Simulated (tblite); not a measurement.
**C3H3NS: molecular dynamics**

- system: C3H3NS
- method: GFN2-xTB Langevin dynamics, gas phase (tblite 0.8.0)

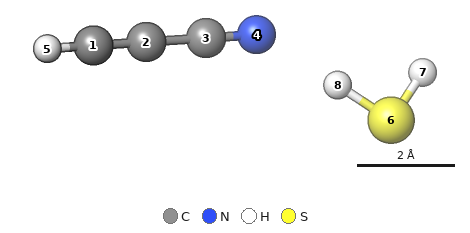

Fig. 1: The starting structure (ball-and-stick view, seen at a tilt; atoms are numbered from 1 in the order of the input). Bond lengths as drawn: C–C 1.20 to 1.36 Å, C–H 1.05 Å, C–N 1.15 Å and H–S 1.33 Å.

Input:
```
{"job": {"kind": "md", "xc": "GFN2-xTB", "basis": "xTB", "temperature": 500.0, "steps": 4000}, "charge": 0, "multiplicity": 1, "parts": [{"atoms": "0-4", "charge": 0, "multiplicity": 1}, {"atoms": "5-7", "charge": 0, "multiplicity": 1}]}
C     -1.827434     1.190990    -0.343722
C     -0.840157     0.533529    -0.135511
C      0.276708    -0.210852     0.100749
N      1.219502    -0.836437     0.298903
H     -2.689972     1.762250    -0.523596
S      2.526246    -2.848281     2.596966
H      3.682732    -2.960220     1.957098
H      2.022249    -2.054729     1.654830
```

The first line tells a small driver script what to run in tblite; the rest is the geometry in Å.

Machine: 1 CPU thread, shared host.

Run as:
```bash
OMP_NUM_THREADS=1 python <driver script> task.json out
```

What the program printed:
```
t/fs     T/K      E/eV
    0.0   498.0   -380.65083
   75.0   298.2   -380.30903
  150.0   267.6   -380.46174
  225.0   478.7   -380.34354
  300.0   523.8   -380.42242
  375.0   282.6   -380.31865
  450.0   349.9   -380.48329
  525.0   426.6   -380.34902
  600.0   343.3   -380.15266
  675.0   490.7   -380.03679
  750.0   727.8   -380.27762
  825.0   497.1   -380.20498
  900.0   438.7   -380.14191
  975.0   565.8   -380.23055
 1050.0   640.9   -380.22561
 1125.0   571.1   -380.17101
 1200.0   567.4   -380.00190
 1275.0   580.3   -380.08199
 1350.0   400.7   -380.20364
 1425.0   417.2   -380.26761
 1500.0   541.8   -380.23359
 1575.0   392.9   -380.16135
 1650.0   587.5   -380.38995
 1725.0   643.0   -380.27220
 1800.0   406.9   -380.35003
 1875.0   656.5   -380.27850
 1950.0   505.7   -380.33961
```

Trajectory as extended XYZ (Å, eV, eV/Å), 12 of the 27 frames kept, from step=0 to step=3900:
```
8
Properties=species:S:1:pos:R:3:forces:R:3 step=0 time_fs=0.0 energy=-380.65083 temperature=498.0
C    -2.3737    1.8690   -1.0444    0.0020  -0.0060   0.0020
C    -1.3864    1.2115   -0.8362   -0.0070   0.0020  -0.0040
C    -0.2695    0.4671   -0.6000   -0.0020   0.0060   0.0050
N     0.6733   -0.1585   -0.4018    0.0030  -0.0030  -0.0020
H    -3.2362    2.4402   -1.2243    0.0030   0.0020  -0.0010
S     1.9800   -2.1703    1.8963    0.0090   0.0030  -0.0100
H     3.1365   -2.2823    1.2564   -0.0120   0.0010   0.0050
H     1.4760   -1.3768    0.9541    0.0040  -0.0040   0.0040
8
Properties=species:S:1:pos:R:3:forces:R:3 step=300 time_fs=150.0 energy=-380.46174 temperature=267.6
C    -1.7425    2.0058   -1.5810    0.5810  -0.7480   0.2680
C    -1.0185    1.0969   -1.2917    0.5600  -0.8720   0.5390
C    -0.1284    0.1908   -0.7751    1.0750   0.0290   0.2190
N     0.7758   -0.3629   -0.3086   -1.1410   0.2100  -0.5010
H    -2.2868    2.8296   -1.7884   -1.1010   1.3630  -0.5490
S     2.2226   -2.0881    2.1186    0.6740  -0.0760   0.3140
H     1.1883   -1.9920    1.3435   -0.5530   0.1100  -0.4230
H     3.0468   -1.7607    1.1247   -0.0940  -0.0160   0.1330
8
Properties=species:S:1:pos:R:3:forces:R:3 step=750 time_fs=375.0 energy=-380.31865 temperature=282.6
C    -0.2220    1.4840   -1.7348    0.0010   0.5190  -0.5270
C     0.0829    0.4429   -1.2405    0.1770  -1.3520   0.0930
C     0.1242   -0.8751   -0.9364   -0.3640  -2.6370   1.5150
N     0.0290   -1.9974   -0.6216    0.4360   2.2190  -0.7860
H    -0.2961    2.2835   -2.3703   -0.2120   1.2370  -0.2690
S     2.6826   -2.4615    2.4248   -0.1680  -0.1560  -0.2880
H     2.0707   -3.0507    1.3896    0.0230   0.1220   0.2540
H     3.7234   -2.1584    1.6651    0.1060   0.0490   0.0070
8
Properties=species:S:1:pos:R:3:forces:R:3 step=1050 time_fs=525.0 energy=-380.34902 temperature=426.6
C    -0.0748    1.0105   -1.4517    0.7490  -1.2120   1.1190
C     0.0389    0.0261   -0.7321   -0.1990   0.8900  -1.5430
C    -0.1285   -1.2505   -0.2548    0.0060   2.2940  -0.3580
N    -0.4595   -2.2202    0.2301   -0.2270  -1.9490   0.7220
H     0.1446    1.9209   -1.9371   -0.3030  -0.0390   0.0890
S     2.6566   -1.9734    2.2179   -1.4850   0.0320   0.2180
H     1.5677   -2.8349    2.2457    0.9400   0.6890  -0.0670
H     3.5010   -2.9131    1.9545    0.5200  -0.7050  -0.1800
8
Properties=species:S:1:pos:R:3:forces:R:3 step=1350 time_fs=675.0 energy=-380.03679 temperature=490.7
C    -0.6357    0.5932   -1.0155    2.3370  -0.0470   1.1980
C    -0.3845   -0.4391   -0.3631   -1.3860   3.0410  -1.9800
C    -0.4692   -1.6254    0.2778    0.5250   0.1710  -0.2780
N    -0.2524   -2.6080    0.8273   -0.2180  -0.6450   0.4610
H    -0.2594    1.6295   -1.3659   -1.2910  -2.4720   0.5750
S     2.8562   -1.6608    2.0750   -0.4650   1.3400   0.5570
H     2.3802   -0.4292    2.5933    0.4900  -1.3290  -0.5430
H     1.6245   -2.1257    1.9012    0.0080  -0.0600   0.0100
8
Properties=species:S:1:pos:R:3:forces:R:3 step=1800 time_fs=900.0 energy=-380.14191 temperature=438.7
C    -2.2545    0.3655   -0.7992    0.4350  -1.0740   0.3960
C    -1.7665   -0.6252   -0.3277    1.2710  -2.3460   0.9600
C    -1.1853   -1.8337    0.1433   -0.4010  -0.0310  -0.2770
N    -0.8511   -2.9194    0.3902   -0.4500   1.9580  -0.3020
H    -2.8830    0.8475   -1.4295   -0.8470   1.4700  -0.7650
S     1.8809   -1.7243    2.2354   -0.4640   1.4620  -0.9170
H     2.0980   -2.7848    2.8770    0.1730  -1.6380   0.9200
H     3.1231   -1.3381    2.4269    0.2830   0.1990  -0.0140
8
Properties=species:S:1:pos:R:3:forces:R:3 step=2100 time_fs=1050.0 energy=-380.22561 temperature=640.9
C    -1.5665    0.6123   -0.6882    0.2770   1.2120   0.7510
C    -1.2152   -0.5168   -0.4085   -0.8280   0.9100  -0.1320
C    -1.4227   -1.8522   -0.2122    1.1310   3.5530  -0.6480
N    -1.6971   -2.9353   -0.1522   -0.8530  -3.9850   0.4620
H    -1.6934    1.7098   -0.6395    0.2980  -1.6900  -0.4050
S     1.0714   -1.2892    2.5456   -0.8600   0.9070  -0.7380
H     2.1093   -1.3749    3.2863    1.0380  -0.0160   0.7330
H     0.8846   -2.5650    2.5870   -0.2020  -0.8900  -0.0230
8
Properties=species:S:1:pos:R:3:forces:R:3 step=2550 time_fs=1275.0 energy=-380.08199 temperature=580.3
C    -1.1768   -0.2312   -0.4519   -0.1520  -0.7590  -0.6570
C    -1.0276   -1.3578   -0.0211   -0.4870   2.4060  -1.5050
C    -0.8290   -2.5987    0.3836    0.5130  -2.1320   1.8940
N    -0.6312   -3.6092    0.9095   -0.1170   0.2480  -0.5810
H    -1.3796    0.5476   -1.1405    0.1070   0.1490   0.6300
S     0.0930    0.0710    2.6417    1.2840   1.7580  -1.3570
H     0.7647   -0.0826    1.4358   -0.5310  -0.3220   0.9860
H     0.4773    1.4335    2.4683   -0.6160  -1.3490   0.5900
8
Properties=species:S:1:pos:R:3:forces:R:3 step=2850 time_fs=1425.0 energy=-380.26761 temperature=417.2
C    -1.2565   -0.1428   -0.5180   -0.2560   0.9990  -1.1030
C    -0.9253   -1.0481    0.1765    0.1630  -1.2810   0.5180
C    -0.6134   -2.1512    0.8860    1.3150  -1.8680   2.3800
N    -0.2170   -2.9944    1.5943   -0.9850   1.5350  -1.5910
H    -1.4044    0.5598   -1.2647   -0.2300   0.6430  -0.1840
S     0.2667    1.1622    3.4071   -1.4250  -0.0140  -0.7540
H     0.1075   -0.1158    3.7912   -0.1550   0.3480  -0.2190
H    -0.9980    1.2800    2.7136    1.5730  -0.3610   0.9530
8
Properties=species:S:1:pos:R:3:forces:R:3 step=3150 time_fs=1575.0 energy=-380.16135 temperature=392.9
C    -0.5819   -0.1231   -0.8090   -0.1860   0.6060  -0.4960
C    -0.2861   -1.0475   -0.1448    1.4080  -4.1040   2.7190
C     0.1075   -2.0959    0.7407   -1.1480   3.2930  -2.5630
N     0.3665   -2.6713    1.6775    0.6060  -1.5920   1.5650
H    -0.9465    0.7068   -1.2338   -0.6710   1.8140  -1.1910
S     0.6848    1.1440    4.0183    0.4310  -0.8250   1.0580
H     0.8755   -0.1317    4.5693   -0.1570   1.2660  -0.4850
H     1.1886    1.7865    5.1167   -0.2820  -0.4590  -0.6060
8
Properties=species:S:1:pos:R:3:forces:R:3 step=3600 time_fs=1800.0 energy=-380.35003 temperature=406.9
C    -0.3822   -0.8686   -0.3857   -0.3580   0.3750  -0.3380
C     0.2748   -1.6840    0.2245   -1.3630   1.9340  -1.8360
C     1.0449   -2.4945    0.9139    1.8130  -2.9200   3.5900
N     1.5320   -3.1772    1.7365   -0.6700   1.3690  -1.9580
H    -0.9959   -0.1595   -0.9233    0.5730  -0.7240   0.5560
S     1.6855    0.1980    4.5601   -0.3790  -0.2890   0.1090
H     2.0694   -0.2937    3.3895   -0.0510  -0.0930   0.0340
H     0.7418   -0.7529    4.7544    0.4350   0.3490  -0.1570
8
Properties=species:S:1:pos:R:3:forces:R:3 step=3900 time_fs=1950.0 energy=-380.33961 temperature=505.7
C    -0.1176   -0.4117    0.8856    2.0390  -2.1460  -0.8940
C     0.7349   -1.3021    0.7134   -2.8930   3.2410   0.9700
C     1.6748   -2.1500    1.1615   -0.1570  -0.1760  -0.5960
N     2.4392   -2.9262    1.4972    0.9650  -0.7950   0.5350
H    -0.8527    0.3271    0.7264    0.0500  -0.1060   0.0270
S     1.2691   -0.2255    4.5904   -0.4150   0.2030   0.3880
H     0.9451   -0.5301    5.8696    0.2550   0.0140  -0.5470
H     2.2192   -1.1260    4.4839    0.1570  -0.2350   0.1170
```

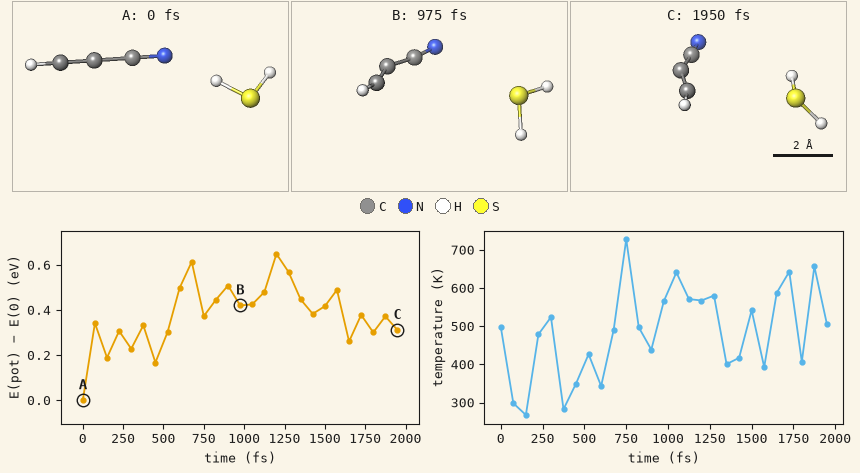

Fig. 2: Frames of the molecular dynamics (ball-and-stick, seen at an oblique angle) above the curves, on which the letters mark them. The trajectory kept here has 27 frames over 1950 fs. The temperature starts at 498 K, ranges from 268 to 728 K and averages 534 K over the second half. The potential energy ends 0.311 eV above its first value. After an unweighted best fit of the last frame on the first, the root-mean-square displacement is 1.55 Å.

Key numbers:

| quantity | value |
| --- | --- |
| outcome | finished |
| mean temperature over the second half | 534 K |
| trajectory | 27 frames kept, 1950 fs |
| wall time | 14 s |
| peak memory | 0.34 GiB |

Hardware used: one thread of Arm Neoverse V1. The machine was shared with other jobs.
